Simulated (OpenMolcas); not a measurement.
# CH5FSi (SMILES C[SiH2]F): HF/ANO-RCC-VDZ (DKH8)

What is the energy change on altering one bond length of CH5FSi at HF/ANO-RCC-VDZ (DKH8)? 

The calculation is run with OpenMolcas 26.06.

### Step 1. The structure to begin with

CH5FSi: 8 atoms, total charge 0, spin state singlet. As SMILES, `C[SiH2]F`. Geometry: relaxed at PBE0-D4/def2-TZVP.

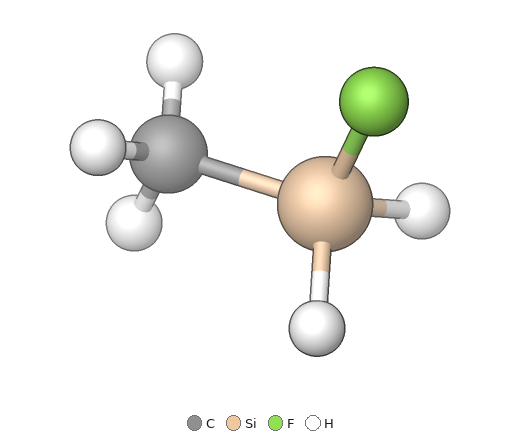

Viewed from a chosen angle; carbon grey, silicon light orange, fluorine green, hydrogen white.

### Step 2. A single-point energy at HF/ANO-RCC-VDZ (DKH8)

Input file struct.xyz:

```xyz
8

C     -0.521400     0.700300    -0.437000
Si     0.448400    -0.642000     0.395200
F      1.946500    -0.649600    -0.178800
H     -0.562400     0.542500    -1.517100
H     -1.546700     0.713200    -0.056500
H     -0.077200     1.680300    -0.248400
H      0.538700    -0.420800     1.860700
H     -0.133700    -1.981200     0.126000
```

Input file job.input:

```
&GATEWAY
 COORD = struct.xyz
 BASIS = ANO-RCC-VDZ
 GROUP = NoSym

&SEWARD
 RELATIVISTIC = R08O02
 EXPERT

&SCF
 PRORBITALS = 1 1
```

Started as:

```console
export MOLCAS_MEM=1860
pymolcas job.input > job.log
```

The log of the run, cut to the lines that bear on the results:

```text
--- Start Module: gateway ---
[...]
--- Stop Module: gateway /rc=_RC_ALL_IS_WELL_ ---
--- Start Module: seward ---
[...]
 ###    WARNING:  EXPERT option is ON!                                       ###
 ###############################################################################
               SEWARD will generate:
[...]
      Basis functions           41
--- Stop Module: seward /rc=_RC_ALL_IS_WELL_ ---
[...]
--- Start Module: scf ---
[...]
       Convergence after  10 Iterations
[...]
::    Total SCF energy                               -429.8745909613
[...]
      Total spin, S                                     0.0000000000
[...]
      Total electronic charge=   34.000000
      Total            charge=   -0.000000
[...]
      Dipole Moment (debye):
      Origin of the operator (angstrom)=    0.6479   -0.3337    0.0403
                   X= -2.6739E+00               Y=  5.0710E-01               Z=  5.8077E-01           Total=  2.7828E+00
      Quadrupole Moment (debye*angstrom):
[...]
--- Stop Module: scf /rc=_RC_ALL_IS_WELL_ ---
[...]
```

It took 3.6 s on 1 thread of Arm Neoverse V1, shared host; peak memory 0.4 GiB.

### Step 3. The distorted shape

Input file struct.xyz:

```xyz
8

C     -0.543977     0.644994    -0.803414
Si     0.425823    -0.697306     0.028786
F      1.923923    -0.704906    -0.545214
H     -0.584977     0.487194    -1.883514
H     -1.569277     0.657894    -0.422914
H     -0.099777     1.624994    -0.614814
H      0.538700    -0.420800     1.860700
H     -0.156277    -2.036506    -0.240414
```

Input file job.input:

```
&GATEWAY
 Coord=struct.xyz
 Basis=ANO-RCC-VDZ
 Group=NoSym

&SEWARD
 Relativistic=R08O02
 Expert

&SCF
 PrOrbitals=1 1
```

Started as:

```console
export MOLCAS_MEM=1860
pymolcas job.input > job.log
```

The log of the run, cut to the lines that bear on the results:

```text
--- Start Module: gateway ---
[...]
--- Stop Module: gateway /rc=_RC_ALL_IS_WELL_ ---
--- Start Module: seward ---
[...]
 ###    WARNING:  EXPERT option is ON!                                       ###
 ###############################################################################
               SEWARD will generate:
[...]
      Basis functions           41
--- Stop Module: seward /rc=_RC_ALL_IS_WELL_ ---
[...]
--- Start Module: scf ---
[...]
       Convergence after  10 Iterations
[...]
::    Total SCF energy                               -429.8432025025
[...]
      Total spin, S                                     0.0000000000
[...]
      Total electronic charge=   34.000000
      Total            charge=   -0.000000
[...]
      Dipole Moment (debye):
      Origin of the operator (angstrom)=    0.6257   -0.3881   -0.3203
                   X= -2.7259E+00               Y=  4.4936E-01               Z= -1.1095E-01           Total=  2.7650E+00
      Quadrupole Moment (debye*angstrom):
[...]
--- Stop Module: scf /rc=_RC_ALL_IS_WELL_ ---
[...]
```

Run time: 3.6 s. Hardware: 1 thread of Arm Neoverse V1, shared host; peak memory 0.4 GiB.

### Step 4. Summary of results

Level: HF/ANO-RCC-VDZ (DKH8).

| quantity | value |
| --- | --- |
| first shape: total energy | -429.87459 Eh |
| first shape: dipole moment | 2.78 D |
| first shape: HOMO energy | -12.94 eV |
| first shape: LUMO energy | 2.29 eV |
| first shape: HOMO–LUMO gap | 15.23 eV |
| distorted shape: total energy | -429.84320 Eh |
| distorted shape: dipole moment | 2.76 D |
| distorted shape: HOMO energy | -11.90 eV |
| distorted shape: LUMO energy | 2.22 eV |
| distorted shape: HOMO–LUMO gap | 14.12 eV |
| energy change with the Si2–H7 bond stretched from 1.485 to 1.856 Å | 0.854 eV |

With the Si2–H7 bond stretched from 1.485 to 1.856 Å the energy rises by 0.85 eV (19.7 kcal/mol). The first shape isn't relaxed at this level, so the change isn't measured from a minimum. Mulliken charges (first shape) run from -0.77 on C1 to +1.48 on Si2; they depend strongly on the basis. Mulliken charges (distorted shape) run from -0.76 on C1 to +1.33 on Si2; they depend strongly on the basis.
